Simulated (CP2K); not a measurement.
# A workflow on C2H7NOSi (SMILES C1N[SiH2]CO1)

We compute a geometry optimisation (MNDOD), then vibrational wavenumbers of C2H7NOSi. 

The calculation is run with CP2K 2026.2.

1 further run of the same task is left out (it didn't finish).

## 1. The structure to begin with

The species is C2H7NOSi (12 atoms), meant as a singlet with charge 0. As SMILES, `C1N[SiH2]CO1`. All atoms were displaced at random from a relaxed shape. The run starts from this shape.

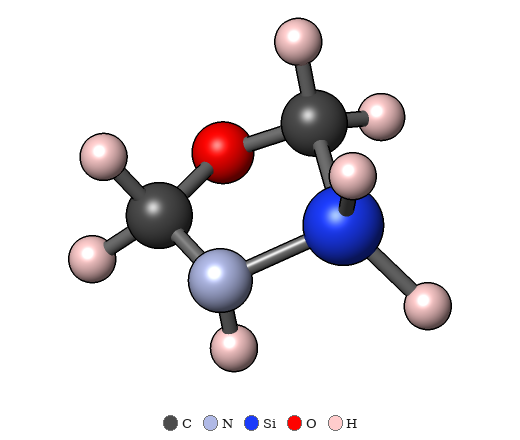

Viewed from a chosen angle; carbon dark grey, nitrogen light blue, silicon blue, oxygen red, hydrogen pink.

## 2. A structure relaxation at MNDOD (run 1)

mol.inp

```
&GLOBAL
   PROJECT mol
   RUN_TYPE GEO_OPT
   PRINT_LEVEL LOW
&END

&MOTION
   &GEO_OPT
      OPTIMIZER LBFGS
      MAX_ITER 100
      MAX_FORCE 1.0E-04
      RMS_FORCE 6.7E-05
   &END
   ! extra output
   &PRINT
      &TRAJECTORY
         &EACH
            GEO_OPT 1
         &END
      &END
      &FORCES ON
         &EACH
            GEO_OPT 1
         &END
      &END
      &RESTART OFF
      &END
      &RESTART_HISTORY OFF
      &END
   &END
&END

&FORCE_EVAL
   METHOD QUICKSTEP
   &DFT
      ! Quickstep
      &QS
         METHOD MNDOD
         EPS_DEFAULT 1.0E-10
         &SE
            &COULOMB
               CUTOFF [angstrom] 50
               RC_RANGE [angstrom] 0
            &END
            &EXCHANGE
               CUTOFF [angstrom] 50
               RC_RANGE [angstrom] 0
            &END
         &END
      &END
      &POISSON
         PERIODIC NONE
         POISSON_SOLVER ANALYTIC
      &END
      &SCF
         SCF_GUESS ATOMIC
         EPS_SCF 1.0E-07
         MAX_SCF 150
         ADDED_MOS 4
         &DIAGONALIZATION
            ALGORITHM STANDARD
         &END
         &MIXING
            METHOD DIRECT_P_MIXING
            ALPHA 0.4
         &END
      &END
      ! extra output
      &PRINT
         &MOMENTS
            PERIODIC F
            REFERENCE COM
            MAX_MOMENT 1
         &END
         &MULLIKEN OFF
         &END
         &HIRSHFELD OFF
         &END
      &END
   &END
   &SUBSYS
      ! vacuum box
      &CELL
         ABC 11.8 11.8 11.6
         PERIODIC NONE
      &END
      &COORD
         C     -0.585334     1.120826    -0.310505
         N     -0.067600     0.837453     0.899540
         Si     0.782144    -0.622010     0.836135
         C      0.089665    -0.968984    -0.834223
         O     -0.959272    -0.097538    -1.097516
         H     -1.502865     1.799364    -0.274264
         H      0.046647     1.809186    -0.980901
         H     -0.878991     0.647276     1.505054
         H      0.365134    -1.490789     1.958530
         H      2.285399    -0.372887     0.799708
         H     -0.297810    -1.986204    -0.881064
         H      0.824053    -0.838921    -1.654271
      &END
      &TOPOLOGY
         &CENTER_COORDINATES
         &END
      &END
   &END
&END
```

Command:

```sh
OMP_NUM_THREADS=1 cp2k.psmp -i mol.inp > mol.out 2>&1
```

The program printed:

```text
CP2K| version string:                                       CP2K version 2026.2
[...]
 GLOBAL| Method name                                                        CP2K
[...]
 GLOBAL| Run type                                                        GEO_OPT
[...]
                             - Atoms:                                         12
[...]
                             - Spherical basis functions:                     32
[...]
 Number of electrons:                                                         30
[...]
     1 P_Mix/Diag. 0.40E+00    0.0     0.76335535       -26.8900863863 -2.69E+01
[...]
  *** SCF run converged in    18 steps ***
[...]
 ENERGY| Total FORCE_EVAL ( QS ) energy [hartree]            -35.623230764684003
[...]
 OPT| Step number                                                              1
[...]
 OPT| Total energy [hartree]                                      -35.6677733345
[...]
 OPT| Step number                                                             80
[...]
 OPT| Total energy [hartree]                                      -35.6971778037
[...]
 OPT| Step number                                                             81
[...]
 OPT| Total energy [hartree]                                      -35.6971780065
[...]
 ***                    GEOMETRY OPTIMIZATION COMPLETED                      ***
[...]
    10 DIIS/Diag.  0.75E-07    0.0     0.00000003       -35.6971780065  4.97E-14
  *** SCF run converged in    10 steps ***
  Core-core repulsion energy [eV]:                           2379.60012413702907
  Core Hamiltonian energy [eV]:                             -1539.69978156812977
  Two-electron integral energy [eV]:                        -3622.53991179923787
  Electronic energy [eV]:                                   -3350.96973746774893
  Total energy [eV]:                                         -971.36961333071986
  Atomic reference energy [eV]:                               969.41125698987264
  Heat of formation [kcal/mol]:                               -45.16077364809006
[...]
 SE_DIPOLE| Moment [Debye]         -0.18612622      -0.60637082      -1.26522390
 SE_DIPOLE| Derivative [a.u.]       0.00000000       0.00000000       0.00000000
 ENERGY| Total FORCE_EVAL ( QS ) energy [hartree]            -35.697178006501076
[...]
```

Wall time 2.6 s (1 thread of Intel Xeon 6975P-C (Granite Rapids), shared host); peak memory 0.19 GiB.

Steps, from the record of the run:

```
step  energy from the first frame kept (eV)  largest force (eV/Å)
   1                                 0.0000                2.2269
   5                                -0.4814                1.2359
   9                                -0.6283                0.8219
  13                                -0.6938                0.3989
  17                                -0.7192                0.3521
  21                                -0.7372                0.4698
  25                                -0.7704                0.4781
  29                                -0.7906                0.2259
  33                                -0.7951                0.0827
  37                                -0.7984                0.0390
  41                                -0.7989                0.0150
  45                                -0.7991                0.0167
  49                                -0.7992                0.0207
  53                                -0.7994                0.0159
  57                                -0.7996                0.0099
  61                                -0.7997                0.0150
  65                                -0.7998                0.0097
  69                                -0.7998                0.0158
  73                                -0.8000                0.0145
  77                                -0.8001                0.0271
  81                                -0.8001                0.0056
  82                                -0.8001                0.0056
```

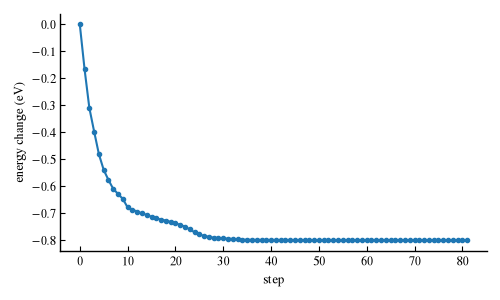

Energy along the run.

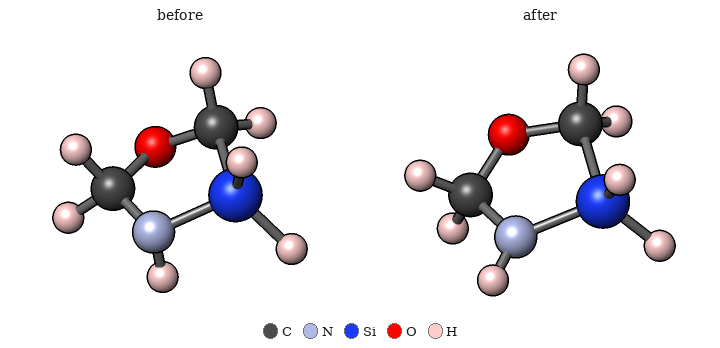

Before and after, at one scale.

After the run. Bond lengths: C1–N2 1.472 Å, N2–Si3 1.769 Å, Si3–C4 1.919 Å, C1–O5 1.415 Å, C4–O5 1.422 Å, C1–H6 1.128 Å, C1–H7 1.128 Å, N2–H8 0.998 Å, Si3–H9 1.413 Å, Si3–H10 1.413 Å, C4–H11 1.125 Å, C4–H12 1.126 Å. Some angles: C1–N2–Si3 114.1°, N2–C1–O5 110.3°, N2–Si3–C4 90.0°, Si3–C4–O5 106.9°, C1–O5–C4 118.7°, C1–N2–H8 116.0°, Si3–N2–H8 129.9°, N2–C1–H6 111.0°, N2–C1–H7 111.1°, O5–C1–H6 108.7°.

## 3. The harmonic vibrations at MNDOD (run 2)

job.py

```python
import numpy as np
from ase import Atoms
from ase.calculators.cp2k import CP2K
from ase.vibrations import Vibrations
from ase.thermochemistry import IdealGasThermo

atoms = Atoms(['C', 'N', 'Si', 'C', 'O', 'H', 'H', 'H', 'H', 'H', 'H', 'H'],
              positions=[(4.720351, 7.127460, 5.280933),
                         (5.402860, 6.812801, 6.546501),
                         (6.264282, 5.267523, 6.537527),
                         (5.719864, 4.973799, 4.721043),
                         (4.930552, 6.092809, 4.339524),
                         (3.610958, 7.252807, 5.439725),
                         (5.099487, 8.096463, 4.846207),
                         (5.318829, 7.494820, 7.270256),
                         (5.784684, 4.300971, 7.450082),
                         (7.663454, 5.350133, 6.717808),
                         (5.105230, 4.041048, 4.584497),
                         (6.585415, 4.888245, 4.006566)])
atoms.set_cell([12.1, 12.1, 11.4])
atoms.center()
inp = """
&FORCE_EVAL
   METHOD QS
   &DFT
      &QS
         METHOD MNDOD
         EPS_DEFAULT 1.0E-10
         &SE
            &COULOMB
               CUTOFF [angstrom] 50
               RC_RANGE [angstrom] 0
            &END COULOMB
            &EXCHANGE
               CUTOFF [angstrom] 50
               RC_RANGE [angstrom] 0
            &END EXCHANGE
         &END SE
      &END QS
      &POISSON
         PERIODIC NONE
         POISSON_SOLVER ANALYTIC
      &END POISSON
      &SCF
         SCF_GUESS ATOMIC
         EPS_SCF 1.0E-08
         MAX_SCF 150
         ADDED_MOS 4
         &DIAGONALIZATION
            ALGORITHM STANDARD
         &END DIAGONALIZATION
         &MIXING
            METHOD DIRECT_P_MIXING
            ALPHA 0.4
         &END MIXING
      &END SCF
      &PRINT
         &MOMENTS
            PERIODIC F
            REFERENCE COM
            MAX_MOMENT 1
         &END MOMENTS
         &MULLIKEN OFF
         &END MULLIKEN
         &HIRSHFELD OFF
         &END HIRSHFELD
      &END PRINT
   &END DFT
   &SUBSYS
   &END SUBSYS
&END FORCE_EVAL
"""
calculator = CP2K(command="cp2k.psmp -s", label="molecule", inp=inp, basis_set=None, basis_set_file=None, potential_file=None, pseudo_potential=None, xc=None, cutoff=None, max_scf=None, charge=None, uks=False,
            force_eval_method=None, print_level="LOW", poisson_solver=None, stress_tensor=False)
atoms.calc = calculator
energy = atoms.get_potential_energy()
print(f"energy {energy:.6f} eV")
vib = Vibrations(atoms, delta=0.005)
vib.run()
vib.summary()
modes = vib.get_energies()[-30:]
thermo = IdealGasThermo(vib_energies=modes, potentialenergy=energy, atoms=atoms, geometry="nonlinear", symmetrynumber=1, spin=0, ignore_imag_modes=True)
thermo.get_gibbs_energy(temperature=298.15, pressure=101325.0)
```

Command:

```sh
OMP_NUM_THREADS=1 python job.py
```

The program printed:

```text
energy -971.369613 eV
---------------------
  #    meV     cm^-1
---------------------
  0    0.9i      7.0i
  1    0.6i      4.6i
  2    0.4i      3.4i
  3    0.0       0.0
  4    0.0       0.0
  5    0.0       0.1
  6    9.4      75.7
  7   17.9     144.6
  8   37.3     300.8
  9   62.1     501.2
 10   70.0     564.5
 11   81.2     655.0
 12   86.5     697.5
 13   98.4     793.6
 14  104.4     841.7
 15  109.9     886.5
 16  117.1     944.3
 17  134.7    1086.7
 18  136.9    1104.5
 19  143.3    1156.2
 20  153.1    1234.8
 21  153.9    1241.3
 22  155.6    1255.3
 23  169.4    1366.5
 24  176.9    1426.7
 25  179.9    1450.6
 26  181.9    1467.1
 27  184.5    1488.2
 28  190.3    1534.8
 29  294.9    2378.7
 30  297.4    2398.6
 31  389.8    3144.2
 32  392.2    3163.3
 33  398.0    3210.0
 34  399.5    3222.1
 35  449.8    3627.6
---------------------
Zero-point energy: 2.688 eV
Enthalpy components at T = 298.15 K:
===============================
Enthalpy components at T = 298.15 K:
===============================
E_pot               -971.370 eV
E_ZPE                  2.688 eV
Cv_trans (0->T)        0.039 eV
Cv_rot (0->T)          0.039 eV
Cv_vib (0->T)          0.079 eV
-------------------------------
U                   -968.525 eV
===============================
(C_v -> C_p)           0.026 eV
-------------------------------
H                   -968.500 eV
===============================

Entropy components at T = 298.15 K and P = 101325.0 Pa:
=================================================
{"":15s}{"S":13s}     {"T*S:13s}
S_trans (1 bar)    0.0017087 eV/K        0.509 eV
S_rot              0.0011225 eV/K        0.335 eV
S_elec             0.0000000 eV/K        0.000 eV
S_vib              0.0004777 eV/K        0.142 eV
S (1 bar -> P)    -0.0000011 eV/K       -0.000 eV
-------------------------------------------------
S                  0.0033077 eV/K        0.986 eV
=================================================

Free energy components at T = 298.15 K and P = 101325.0 Pa:
=======================
    H       -968.500 eV
 -T*S         -0.986 eV
-----------------------
    G       -969.486 eV
=======================
```

molecule.out, cut to the lines that bear on the results:

```text
CP2K| version string:                                       CP2K version 2026.2
[...]
 GLOBAL| Method name                                                        CP2K
[...]
 GLOBAL| Run type                                                   ENERGY_FORCE
[...]
 *** WARNING in qs_kind_types.F:2264 :: Information provided in the input ***
[... 96 lines left out ...]
  Total energy [eV]:                                         -971.36961333371812
[...]
  *** SCF run converged in    18 steps ***
  Core-core repulsion energy [eV]:                           2379.69657177732643
  Core Hamiltonian energy [eV]:                             -1539.69867959887938
  Two-electron integral energy [eV]:                        -3622.73442617773526
  Electronic energy [eV]:                                   -3351.06589268774724
  Total energy [eV]:                                         -971.36932091042058
  Atomic reference energy [eV]:                               969.41125698987264
  Heat of formation [kcal/mol]:                               -45.15403027525661
[...]
 SE_DIPOLE| Moment [Debye]         -0.21412183      -0.60181359      -1.26799145
 SE_DIPOLE| Derivative [a.u.]       0.00000000       0.00000000       0.00000000
 ENERGY| Total FORCE_EVAL ( QS ) energy [hartree]            -35.697167260252385
[...]
```

Wall time 3.9 s (1 thread of Intel Xeon 6975P-C (Granite Rapids), shared host); peak memory 0.18 GiB.

## 4. Summary of results

| quantity | value |
| --- | --- |
| run 1, MNDOD: total energy at the end | -35.69718 Eh |
| run 1, MNDOD: dipole moment | 1.42 D |
| run 1, MNDOD: heat of formation | -45.2 kcal/mol |
| run 2, MNDOD: total energy | -35.69717 Eh |
| run 2, MNDOD: lowest harmonic wavenumber | 76 cm⁻¹ |
| run 2, MNDOD: highest harmonic wavenumber | 3628 cm⁻¹ |
| run 2, MNDOD: zero-point energy | 259.4 kJ/mol |
| run 2, MNDOD: ideal-gas entropy at 298.15 K (symmetry number 1 as used) | 76.3 cal/(mol K) |

In words: The optimisation (run 1, MNDOD) took 81 steps. All 30 modes (run 2, MNDOD) are real, so the shape is a minimum at this level.
